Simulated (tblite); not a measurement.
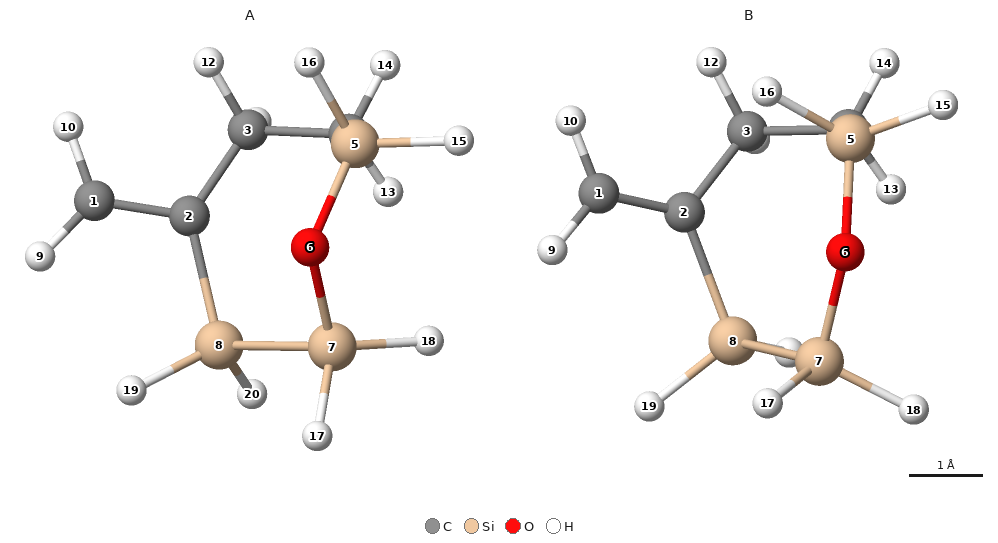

Two geometries of C4H12OSi3, drawn at one scale. One is the start of a relaxation, the other its converged end. A ball-and-stick model, seen at a tilt.

Theory: tblite, GFN2-xTB geometry optimisation, gas phase. 

Q: Which geometry has the lower energy?

A: Structure B is the relaxed one. Over 99 geometry steps the energy falls by 24.8 kcal/mol. The largest move after the best rigid fit is that of an H atom, 1.11 Å. Largest moves by element: H 1.11 Å, O 0.62 Å, C 0.61 Å, Si 0.34 Å. Among the contacts that change: O–Si 1.717 → 1.636 Å, Si–Si 2.237 → 2.313 Å, O–Si 1.698 → 1.623 Å, C–Si 1.844 → 1.906 Å. Among the angles between lasting bonds that change: Si–O–Si 112.6° → 145.1°, C–C–Si 133.3° → 119.1°, Si–Si–H 106.7° → 117.0°. Among other motions, torsion angles change about O–Si by about 65°, O–Si by about 55°, Si–Si by about 55°. The run took 1.8 s on 1 thread of Arm Neoverse N1, with other jobs on the host.
